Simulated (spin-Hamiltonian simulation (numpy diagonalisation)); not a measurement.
# EPR of V²⁺ as the crystal turns

Each point is a computed resonance of V²⁺ at 94 GHz for one direction of the field in the zx plane; larger points absorb more strongly. Spin S = 3/2; g = 1.9807, 1.9830 and 1.9783 along x, y and z; D = −4090 MHz; E = −409 MHz. Nuclei are left out.

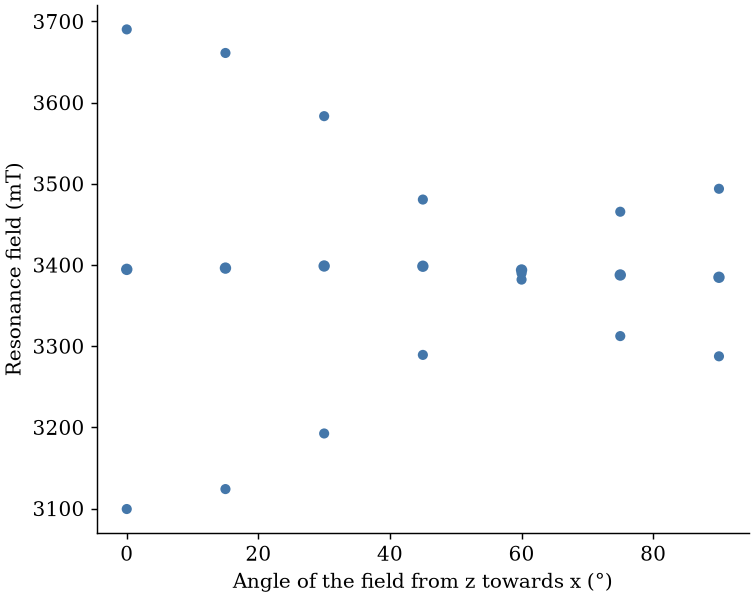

A spin of 3/2 has three allowed transitions in a strong field. With the field along z the lines run from 3099.4 to 3690.3 mT.
